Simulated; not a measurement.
# One crystal, many levels of theory: ZnIF (1T monolayer (Janus))

What gap does each level of theory give for ZnIF (1T monolayer (Janus)), and in what time?

Calculated with an electronic-structure code; density functionals, hybrids and G0W0, plane waves, PAW.

**1. Starting point**

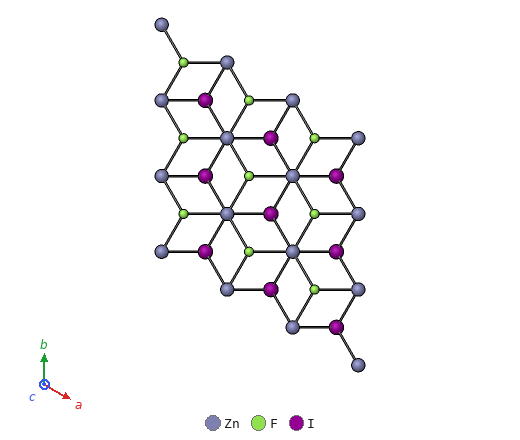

The starting structure, seen from above (zinc blue, fluorine green, iodine purple). 3×3×1 cells are drawn. Some periodic images of atoms are drawn too.

The cell holds 3 atoms: 1 Zn, 1 F and 1 I. Cell: a = 3.754 Å, b = 3.754 Å, c = 28.200 Å, α = 90.0°, β = 90.0°, γ = 120.0°. Vacuum lies along c.

Structure file:

```cif
data_structure
_symmetry_space_group_name_H-M 'P 1'
_symmetry_Int_Tables_number 1
_cell_length_a 3.7536
_cell_length_b 3.7536
_cell_length_c 28.2000
_cell_angle_alpha 90.000
_cell_angle_beta 90.000
_cell_angle_gamma 120.000
_cell_volume 344.09
loop_
_atom_site_label
_atom_site_type_symbol
_atom_site_fract_x
_atom_site_fract_y
_atom_site_fract_z
_atom_site_occupancy
Zn1 Zn 0.00000 0.00000 0.51546 1
F2 F 0.33333 0.66667 0.54441 1
I3 I 0.66667 0.33333 0.45559 1
```

The structure was relaxed with PBE. The runs that relaxed it are not among those shown. Spin-orbit coupling is left out unless a step names it. The default PAW set here is soft_2. Its files were made with PBE. The Coulomb interaction is cut off across the vacuum.

**2. PBE on the 6×6×1 mesh**

Levels along a band path and on the mesh show where this functional puts the band edges.

This step: DFT, PBE, plane waves, PAW.

Input file input.yaml:

```yaml
crystal:
  lattice:
    - [3.7535973276, 0.0, 0.0]
    - [-1.8767986638, 3.2507106413, 0.0]
    - [0.0, 0.0, 28.2]
  atoms:
    - { symbol: Zn, position: [0.0, 0.0, 0.5154609544] }
    - { symbol: F, position: [0.3333333333, 0.6666666667, 0.5444144043] }
    - { symbol: I, position: [0.6666666667, 0.3333333333, 0.4555855957] }
  periodic: [true, true, false]
kpoints:
  mp_grid: { grid: [6, 6, 1] }
  band_path:
    path:
      - [0, 0, 0]
      - [0.5, 0, 0]
      - [0.3333333333333, 0.3333333333333, 0]
      - [0, 0, 0]
    npoints: 10
hamiltonian:
  xc: pbe
scf:
  occupations: { method: fermi_dirac, width: 0.02 }
  n_extra_bands: 5
output:
  eigenvalues: true
  forces: true
  stress: true
  write_density: true
  write_potential: true
  elf: true
  volumetric_format: npy
```

Started as:

```
$ dft run input.yaml --threads 4 --pin off --max-ram 13824MiB --backend cpu --events-out ev --progress --plain --runs-dir out
```

Numbers of over 12 decimals in the logs are rounded to 6 here.

Output:

```text
scf.n_extra_bands = 5 over 18 filled bands (N_el = 36.0): the run solves 23 bands
Engine: dft, aarch64-unknown-linux-gnu
Pseudopotentials: kind: paw
Pseudopotential: Zn, paw, valence charge 12, recommended cutoff 420 eV (normal), Zn.paw
Pseudopotential: F, paw, valence charge 7, recommended cutoff 420 eV (normal), F.paw
Pseudopotential: I, paw, valence charge 17, recommended cutoff 420 eV (normal), I.paw
Functional definition: PBE
  parameter kappa = 0.804
  parameter beta = 0.066725
  exchange = pbe_x(kappa = kappa, mu = beta*pi^2/3)
  correlation = pbe_c(beta = beta)
Crystal: 3 atoms, lattice volume = 344.092 Å³
Basis set: ecut = 420 eV, 6779 PW (Γ), exchange–correlation on 54×54×384 points (8 copies of the dense FFT grid, shifted against one another)
Bands: 23, of which v1, the nominal top of the filled ones, is band 18 counted from 1 (17 counted from 0)
Symmetry: 6 space group operations
Space group: P3m1 (ITA 156), of the structure as read, at distance tolerance 7.0e-5 Å
k-points: 7 of 36 (time reversal used)
Non-local potential: Zn, projectors of the file, l = 0: 2, l = 1: 2, l = 2: 3, l = 3: 1
Non-local potential: F, projectors of the file, l = 0: 2, l = 1: 2, l = 2: 1
Non-local potential: I, projectors of the file, l = 0: 2, l = 1: 2, l = 2: 2, l = 3: 2
PAW form: soft (Blöchl's): semilocal exchange-correlation on the pseudo side does not see the compensation charge
PAW one-centre angular grid: Zn, 590 points (default); XC on 64 Gauss nodes
PAW one-centre angular grid: F, 110 points (default); XC on 64 Gauss nodes
PAW one-centre angular grid: I, 590 points (default); XC on 64 Gauss nodes
Initial density: superposition of atomic densities (neutral atoms: chi_scale 0, normalization atom), corrected by the library's trained network
Initial wavefunctions: pseudopotential atomic-orbital guess
Functional: x = pbe(κ = 0.804, μ = 0.219515), c = pbe(β = 0.066725)
SCF iter   1: F=—  HF=-11640.791332 eV  |F-HF|=—  |Δ(HF+E_count)|=         —  Δρ=1.46e-3  dr2=1.39e-2  ethr=1.77e-3  ⟨swp⟩=18.1  Hψ=1380  notcnv=0
preconditioner: auto → none  [insulator: Δε(μ)=1.390 eV  Ē_g=10.865 eV  σ=0.020 eV  W_gap=1.00  n_scr=16 (ndim 8)  ℏωp=9.8 eV  f_vac=0.791  D(μ)=0.00/eV (n_scr^D=0)  ε∞_Penn≈1.8]
SCF iter   2: F=—  HF=-11640.792256 eV  |F-HF|=—  |Δ(HF+E_count)|=   9.24e-4  Δρ=1.16e-3  dr2=9.12e-3  ethr=3.86e-5  ⟨swp⟩=4.4  Hψ=453  notcnv=0  defer=7
SCF iter   3: F=—  HF=-11640.791690 eV  |F-HF|=—  |Δ(HF+E_count)|=   5.66e-4  Δρ=7.00e-4  dr2=5.22e-3  ethr=2.53e-5  ⟨swp⟩=5.1  Hψ=430  notcnv=0  defer=7
SCF iter   4: F=—  HF=-11640.791185 eV  |F-HF|=—  |Δ(HF+E_count)|=   5.06e-4  Δρ=4.00e-4  dr2=6.06e-4  ethr=1.45e-5  ⟨swp⟩=4.1  Hψ=218  notcnv=0  defer=8
SCF iter   5: F=—  HF=-11640.791305 eV  |F-HF|=—  |Δ(HF+E_count)|=   1.21e-4  Δρ=9.92e-5  dr2=4.73e-5  ethr=1.68e-6  ⟨swp⟩=3.0  Hψ=306  notcnv=0  defer=7
SCF iter   6: F=—  HF=-11640.791433 eV  |F-HF|=—  |Δ(HF+E_count)|=   1.28e-4  Δρ=4.26e-5  dr2=5.84e-6  ethr=1.31e-7  ⟨swp⟩=3.6  Hψ=386  notcnv=0  defer=7
SCF iter   7: F=—  HF=-11640.791462 eV  |F-HF|=—  |Δ(HF+E_count)|=   2.90e-5  Δρ=1.38e-5  dr2=1.20e-6  ethr=1.62e-8  ⟨swp⟩=3.7  Hψ=363  notcnv=0  defer=7
SCF iter   8: F=—  HF=-11640.791464 eV  |F-HF|=—  |Δ(HF+E_count)|=   1.88e-6  Δρ=5.91e-6  dr2=3.12e-7  ethr=3.32e-9  ⟨swp⟩=2.7  Hψ=321  notcnv=0  defer=7
SCF iter   9: F=-11640.791464 eV  HF=-11640.791464 eV  |F-HF|=1.98e-8  |Δ(HF+E_count)|=   1.22e-7  Δρ=2.15e-6  dr2=1.24e-8  ethr=2.78e-10  ⟨swp⟩=26.1  Hψ=1727  notcnv=0
SCF 1 converged in 9 iterations: F = -11640.791464 eV  dr2 = 1.24e-8
[...]
NSCF: frozen V_eff on 31 k-points
WARN: The output density's exchange-correlation potential varies sharply where the density is thin. Do not read a vacuum level from v_tot or v_xc, or from such a field of the output density. On a cell that repeats whose density bears no net charge and no dipole along the vacuum's axis use v_es (v_loc + v_h of the components); under efield.dipole_correction with no amplitude use v_es + v_field, which holds any externa [...]
SCF converged after 9 iterations
Free energy (F): -11640.791464 eV
Harris-Foulkes:  -11640.791464 eV  (|F-HF|=1.98e-8)
Internal energy: -11640.791464 eV  (E = F + TS)
E sigma→0 (E₀):  -11640.791464 eV
Fermi energy:    -4.750674 eV
--- Per-component energies (eV) ---
  E_band       = -816.361104
  E_kinetic    = 524.253885
  E_local      = -59295.621179  (includes V_loc(G=0)·N_el)
  E_nonlocal   = 602.335504
  E_hartree    = 29260.756954
  E_xc         = -342.745820
  E_vxc        = -279.826683  (∫ρ·V_xc dr)
  E_paw        = -6850.011423  (= ΣΔE_a)
  E_vpaw       = -889.011314  (= ΣTr[D̂ρ^β])
  E_aug_tail   = 0.001733  (compensation charges beyond the density's cutoff)
  E_ewald      = 24460.238883
  E_smearing   = -0.000000  (= −TS)
  E_closure    = 0.000000  (closes the sum)
  Σ components = -11640.791464   (vs F -11640.791464, Δ=0.00e0)
--- Forces (eV/Å), atoms counted from 1 ---
  atom   1  Zn     0.00000000    -0.00000000    -0.00338094
  atom   2  F      0.00000000     0.00000000    -0.00118200
  atom   3  I     -0.00000000    -0.00000000     0.00458394
  max |Σ_I F_I| component: 2.10e-5 eV/Å
--- 2D stress c σ (N/m, compression-positive) ---
        0.049272       0.000000       0.000000
        0.000000       0.049272       0.000000
        0.000000       0.000000       0.000000
  P = ½ c Tr σ = 0.0493 N/m
--- Band table (eV; the first three rows and the last of 7) ---
  k-point 0: bands = [... 14 lower, -9.0311, -8.2419, -5.4643, -5.4643, -4.0509, -0.8306 (-0.8318°), -0.3044 (-0.3265°), 0.2656, ... 1 higher]
  k-point 1: bands = [... 14 lower, -9.1424, -8.0590, -6.8889, -5.7595, -3.5329, -0.4591 (-0.4602°), -0.2008 (-0.2026°), 0.6035, ... 1 higher]
  k-point 2: bands = [... 14 lower, -9.3867, -8.4667, -7.5610, -6.2290, -3.1610, -0.8735, 0.3623 (0.3622°), 1.2496, ... 1 higher]
  k-point 6: bands = [... 14 lower, -9.4692, -8.9775, -7.9892, -6.9619, -2.8354, 0.0993, 1.1781, 1.5633, ... 1 higher]
  ° read free of the cell's end (the report's vacuum.weakly_bound_levels)
```

Wall time 5.9 s (4 threads of Arm Neoverse V1, shared host); peak memory 0.62 GiB.

Reading the cycles: dr2 is the Hartree energy of the density residual (eV), the measure of convergence; HF is the Harris–Foulkes estimate of the energy, which meets the free energy F at convergence.

This step gave:

```yaml
filled_bands: 18
gap: 1.413 eV
valence_top_at: Γ
conduction_bottom_at: Γ
least_direct_gap: 1.413 eV
cell_height: 28.20 Å
thickness_between_outer_atoms: 2.505 Å
ionisation_potential_top_face: 5.739 eV
electron_affinity_top_face: 4.325 eV
```

Over mesh and path the gap is 1.413 eV, direct, at k = Γ. The program's warnings for this run: xc potential rough in thin density.

**3. PBE+SOC on the 9×9×1 mesh**

This run has two-component orbitals with spin-orbit coupling.

This step: DFT, PBE with spin-orbit coupling, plane waves, PAW.

input.yaml, the sections that differ from step 2:

```yaml
kpoints:
  mp_grid: { grid: [9, 9, 1] }
  band_path:
    path:
      - [0, 0, 0]
      - [0.5, 0, 0]
      - [0.3333333333333, 0.3333333333333, 0]
      - [0, 0, 0]
    npoints: 10
scf:
  occupations: { method: fixed }
  n_extra_bands: 10
magnetization:
  noncollinear: true
  spin_orbit: true
output:
  eigenvalues: true
  forces: true
  stress: true
# crystal, hamiltonian: as in step 2
```

Output:

```text
[...]
non-collinear run that drives no moment, with spin-orbit: no starting moment large enough to seed its density (crystal.atoms[].spin), no starting occupations that ask for one, no magnetisation constraint and no magnetic field, so the semilocal B_xc is pinned to zero
Crystal: 3 atoms, lattice volume = 344.092 Å³
Basis set: ecut = 420 eV, 6779 PW (Γ), exchange–correlation on 54×54×384 points (8 copies of the dense FFT grid, shifted against one another)
Bands: 46, of which v1, the nominal top of the filled ones, is band 36 counted from 1 (35 counted from 0)
Symmetry: 6 space group operations + 6 with time reversal
[...]
k-points: 12 of 81 (time reversal used)
Projection manifold: j_resolved (fully-relativistic pseudo-atomic orbitals)
[...]
max |Σ_I F_I| component: 3.78e-5 eV/Å
--- 2D stress c σ (N/m, compression-positive) ---
        0.047299       0.000000       0.000000
        0.000000       0.047299       0.000000
        0.000000       0.000000       0.000000
  P = ½ c Tr σ = 0.0473 N/m
--- Band table (eV; the first three rows and the last of 12) ---
  k-point 0: bands = [... 32 lower, -5.9219, -5.9219, -5.0902, -5.0902, -4.0159, -4.0159, -0.8430 (-0.8442°), -0.8430 (-0.8442°), ... 6 higher]
  k-point 1: bands = [... 32 lower, -6.5249, -6.2995, -5.5195, -5.4555, -3.8121, -3.6924, -0.6325 (-0.6344°), -0.6037 (-0.6060°), ... 6 higher]
  k-point 2: bands = [... 32 lower, -7.6746, -7.3335, -5.9336, -5.8749, -3.3539, -3.2072, -0.7025 (-0.7025°), -0.6249 (-0.6249°), ... 6 higher]
  k-point 11: bands = [... 32 lower, -8.2396, -7.8229, -6.9553, -6.9094, -2.8948, -2.7763, 0.0776, 0.1040, ... 6 higher]
  ° read free of the cell's end (the report's vacuum.weakly_bound_levels)
  °? not known for the slab's own: over its row's bound_up_to_ev there, or no deeper under its free states than its continued_xc_part_ev in size
[key lines of the parts left out:]
SCF converged after 10 iterations
Magnetization: |M| = 0.0000 μB,  M = (+0.0000, +0.0000, +0.0000) μB
Free energy (F): -11643.910345 eV
Fermi energy:    -5.090220 eV
```

Wall time 43 s (4 threads); peak memory 1.6 GiB.

This step gave:

- filled bands: 36
- gap: 1.074 eV
- valence top at: Γ
- conduction bottom at: Γ
- least direct gap: 1.074 eV
- cell height: 28.20 Å
- thickness between outer atoms: 2.505 Å
- ionisation potential (top face): 5.386 eV
- electron affinity (top face): 4.311 eV

Over mesh and path the gap is 1.074 eV, direct, at k = Γ. PBE+SOC against PBE: 1.074 − 1.413 = −0.339 eV. The runs also differ in mesh (6×6×1 and 9×9×1), so how much of this comes from spin-orbit coupling alone is not known.

**4. r2SCAN on the 9×9×1 mesh**

r2SCAN is a meta-GGA: it depends on the kinetic-energy density as well as on the density and its gradient.

This step: DFT, r2SCAN, plane waves, PAW.

input.yaml, the sections that differ from step 3:

```yaml
kpoints:
  mp_grid: { grid: [9, 9, 1] }
  band_path:
    path: [[0.0, 0.0, 0.0], [0.5, 0.0, 0.0], [0.3333333333, 0.3333333333, 0.0]]
    npoints: 1
hamiltonian:
  xc: r2scan
scf:
  occupations: { method: fixed }
  n_extra_bands: 5
# crystal, output: as in step 3
# magnetization: removed
```

Output:

```text
[...]
Crystal: 3 atoms, lattice volume = 344.092 Å³
Basis set: ecut = 500 eV, 8671 PW (Γ), exchange–correlation on 120×120×864 points (64 copies of the dense FFT grid, shifted against one another)
Bands: 23, of which v1, the nominal top of the filled ones, is band 18 counted from 1 (17 counted from 0)
Symmetry: 6 space group operations
[...]
k-point 1: bands = [... 14 lower, -9.5541, -8.5463, -6.4454, -5.8391, -3.5629, -0.1417 (-0.1573°), 0.2204, 0.6759, ... 1 higher]
  k-point 2: bands = [... 14 lower, -9.6868, -8.3279, -7.7636, -6.1679, -3.0801, -0.3190 (-0.3191°), 0.3736 (0.3599°), 1.0477, ... 1 higher]
  k-point 11: bands = [... 14 lower, -9.9089, -9.3313, -8.3342, -7.2657, -2.6168, 0.4333, 1.5151, 1.8844, ... 1 higher]
  ° read free of the cell's end (the report's vacuum.weakly_bound_levels)
[key lines of the parts left out:]
SCF converged after 8 iterations
Free energy (F): -11664.148247 eV
Fermi energy:    -5.691040 eV
P = ½ c Tr σ = -0.9506 N/m
```

It took 9.8 s on 4 threads; peak memory 1.3 GiB.

This step gave:

- gap: 1.869 eV
- valence top at: Γ
- conduction bottom at: Γ
- least direct gap: 1.869 eV
- ionisation potential (top face): 5.892 eV
- electron affinity (top face): 4.023 eV

Over mesh and listed points the gap is 1.869 eV, direct, at k = Γ. r2SCAN against PBE: 1.869 − 1.413 = +0.456 eV. The runs also differ in mesh (6×6×1 and 9×9×1) and plane-wave cutoff (420 eV and 500 eV), so how much of this comes from the functional alone is not known.

**5. HSE06 on the 6×6×1 mesh**

HSE06 mixes in a quarter of exact exchange at short range.

This step: DFT, HSE06, plane waves, PAW.

input.yaml: that of step 4 with these lines changed.

```diff
@@ -11,3 +11,3 @@
 kpoints:
-  mp_grid: { grid: [9, 9, 1] }
+  mp_grid: { grid: [6, 6, 1] }
   band_path:
@@ -16,3 +16,3 @@
 hamiltonian:
-  xc: r2scan
+  xc: hse06
 scf:
@@ -20,5 +20,4 @@
   n_extra_bands: 5
+  convergence: { dr2_threshold: 1.0e-10 }
 output:
   eigenvalues: true
-  forces: true
-  stress: true
```

Output:

```text
[...]
davidson cushion auto → on  (no smearing: the cushion is to keep the highest requested band from converging to the state above it; pin scf.eigensolver.cushion to override)
Crystal: 3 atoms, lattice volume = 344.092 Å³
Basis set: ecut = 420 eV, 6779 PW (Γ)
Bands: 23, of which v1, the nominal top of the filled ones, is band 18 counted from 1 (17 counted from 0)
Symmetry: 6 space group operations
[...]
k-points: 7 of 36 (time reversal used)
[...]
k-point 0: bands = [... 14 lower, -10.5414, -9.3305, -6.0120, -6.0120, -3.5538, -0.5603, -0.0072, 0.3530, ... 1 higher]
  k-point 1: bands = [... 14 lower, -10.6456, -9.0637, -7.5472, -6.3384, -3.0218, -0.1899, 0.1815, 0.6924, ... 1 higher]
  k-point 2: bands = [... 14 lower, -10.8660, -9.5780, -8.3565, -6.8697, -2.5897, -0.4541, 0.7026, 1.5047, ... 1 higher]
  k-point 6: bands = [... 14 lower, -10.9745, -9.9982, -8.9666, -7.7038, -2.2143, 0.5948, 1.7406, 2.0860, ... 1 higher]
  the weakly bound empty levels are not read free of the cell's end (exact_exchange)
[key lines of the parts left out:]
Free energy (F): -11645.342191 eV
Fermi energy:    -6.012024 eV
```

Run time: 97 s. Hardware: 4 threads; peak memory 4.9 GiB; 6.1 min of CPU time.

This step gave:

| Item | Value |
| --- | --- |
| gap | 2.458 eV |
| valence top at | Γ |
| conduction bottom at | Γ |
| least direct gap | 2.458 eV |
| ionisation potential (top face) | 6.190 eV |
| electron affinity (top face) | 3.732 eV |
| exact-exchange fraction | 0.25 |

Over mesh and listed points the gap is 2.458 eV, direct, at k = Γ. HSE06 against PBE: 2.458 − 1.413 = +1.045 eV, with the same mesh, files and cutoff, and both edges at the same k points.

**6. PBE0 on the 6×6×1 mesh**

PBE0 mixes in a quarter of exact exchange at all distances.

This step: DFT, PBE0, plane waves, PAW.

input.yaml: that of step 5 with these lines changed.

```diff
@@ -16,3 +16,3 @@
 hamiltonian:
-  xc: hse06
+  xc: pbe0
 scf:
@@ -20,3 +20,2 @@
   n_extra_bands: 5
-  convergence: { dr2_threshold: 1.0e-10 }
 output:
```

Output:

```text
[...]
Crystal: 3 atoms, lattice volume = 344.092 Å³
Basis set: ecut = 420 eV, 6779 PW (Γ)
Bands: 23, of which v1, the nominal top of the filled ones, is band 18 counted from 1 (17 counted from 0)
Symmetry: 6 space group operations
[...]
k-points: 7 of 36 (time reversal used)
[...]
SCF iter   1: F=—  HF=-11640.797368 eV  |F-HF|=—  |Δ(HF+E_count)|=         —  Δρ=1.42e-3  dr2=1.90e-2  ethr=1.77e-3  ⟨swp⟩=16.0  Hψ=963  notcnv=0
[...]
k-point 0: bands = [... 14 lower, -10.9508, -9.7357, -6.3677, -6.3677, -3.2082, -0.3381, 0.1582, 0.4920, ... 1 higher]
  k-point 1: bands = [... 14 lower, -11.0561, -9.4644, -7.9284, -6.6983, -2.6674, 0.0315, 0.4417, 0.8239, ... 1 higher]
  k-point 2: bands = [... 14 lower, -11.2785, -9.9861, -8.7457, -7.2361, -2.2339, -0.1102, 0.9964, 1.7026, ... 1 higher]
  k-point 6: bands = [... 14 lower, -11.3953, -10.4086, -9.3711, -8.0803, -1.8521, 0.9507, 2.1091, 2.4489, ... 1 higher]
  the weakly bound empty levels are not read free of the cell's end (exact_exchange)
[key lines of the parts left out:]
Free energy (F): -11644.624922 eV
Fermi energy:    -6.367744 eV
```

The job ended after 95 s (4 threads; peak memory 4.9 GiB).

This step gave:

| Property | Result |
| --- | --- |
| gap | 3.160 eV |
| valence top at | Γ |
| conduction bottom at | Γ |
| least direct gap | 3.160 eV |
| ionisation potential (top face) | 6.548 eV |
| electron affinity (top face) | 3.389 eV |
| exact-exchange fraction | 0.25 |

Over mesh and listed points the gap is 3.160 eV, direct, at k = Γ. PBE0 against HSE06: 3.160 − 2.458 = +0.702 eV, with the same mesh, files and cutoff, and both edges at the same k points.

(Continued in part 2 of 2.)

[Paths, hosts, dates, memory and timing lines, banners, echoed tables and standing remarks are left out of the program output.]

[Logs are printed without paths, hosts, clocks, repeated set-up lines and the standing remarks that a program may print on its own settings, such as how far it seeks lower states.]

[Runs of the session that timed out or met a known fault of the program may be left out.]

[Cells called generated may have been cut or substituted from an entry of the Crystallography Open Database or the Materials Project.]

[Hosts, paths, dates, database ids (printed as entryN), source tags and the programs' standing remarks are cut or masked in the printed files.]
